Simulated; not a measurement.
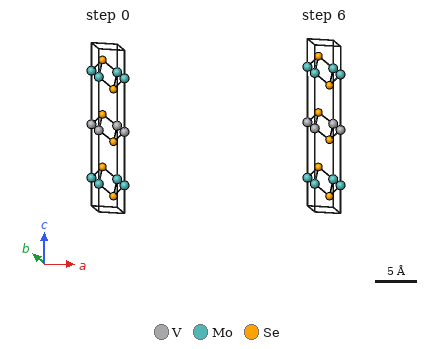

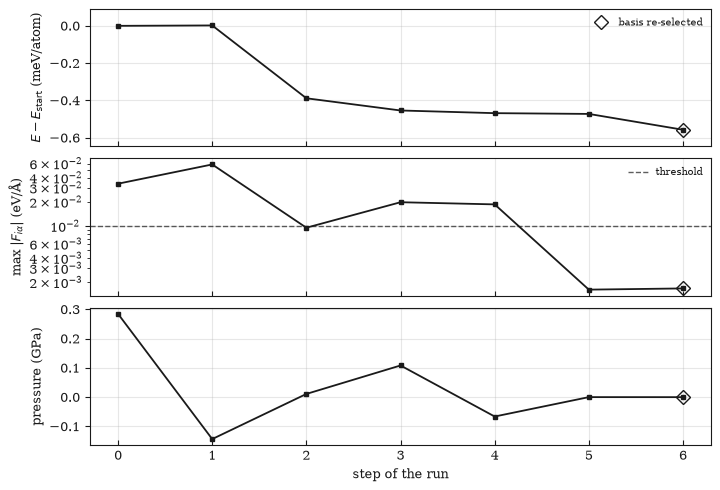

First and last geometry of a relaxation of crystalline VMo₂Se₆ (a generated structure, set up in P-3m1), with the history of the run. A ball-and-stick model of the cell of the calculation, seen slightly off an axis.

These are results of DFT PBE, scalar-relativistic, plane waves, PAW, not measurements. Set-up: plane-wave cutoff 420 eV; k-point mesh 12 × 12 × 2; occupations gaussian; smearing width 0.1 eV; no spin polarisation; cell and atoms relaxed; force threshold 0.01 eV/Å; at most 80 steps.

> Did the run converge, and what did it change?

It converged. The largest moves relative to the cell, 0.13 Å, are those of Se atoms. Largest moves by element: Se 0.13 Å, Mo 0.09 Å. V stays in place. The volume changes by +2.8 %, with a = b 3.300 → 3.306 Å (+0.2 %), c 20.943 → 21.442 Å (+2.4 %). The space group stays P-3m1 (No. 164). The energy falls by 0.6 meV per atom in 5 accepted moves (6 points after the start). The largest force component goes from 0.034 to 0.0017 eV/Å. Pressure: 0.28 GPa at the start and 0.00 GPa at the end. The SCF was repeated once at an unchanged geometry on a basis and grid sized afresh for the cell, which shifted the energy by 0.1 meV per atom at most.

| step | E − E(0), meV/atom | largest force component, eV/Å | pressure, GPa | volume, Å³/atom | note |
| --- | --- | --- | --- | --- | --- |
| 0 | 0.00 | 0.0337 | 0.28 | 21.943 |  |
| 1 | 0.00 | 0.0585 | -0.14 | 22.389 |  |
| 2 | -0.39 | 0.0096 | 0.01 | 22.241 |  |
| 3 | -0.45 | 0.0198 | 0.11 | 22.378 |  |
| 4 | -0.47 | 0.0186 | -0.07 | 22.488 |  |
| 5 | -0.47 | 0.0016 | 0.00 | 22.553 |  |
| 6 | -0.56 | 0.0017 | 0.00 | 22.553 | same geometry, new basis |

Limits of the set-up: layers or molecules are held without a dispersion correction, so their spacing is unreliable.

Cost: the PBE cell relaxation behind this (9 atoms in its input) took 8.8 min on one thread of Intel Xeon at 2.5 GHz (Skylake/Cascade Lake), with a peak memory of 0.8 GiB. Launch command: `dft run input.yaml --threads 1 --pin off --max-ram 2560MiB --backend cpu --events-out ev --progress --plain --runs-dir out`. The host was shared, and the program was a development build.
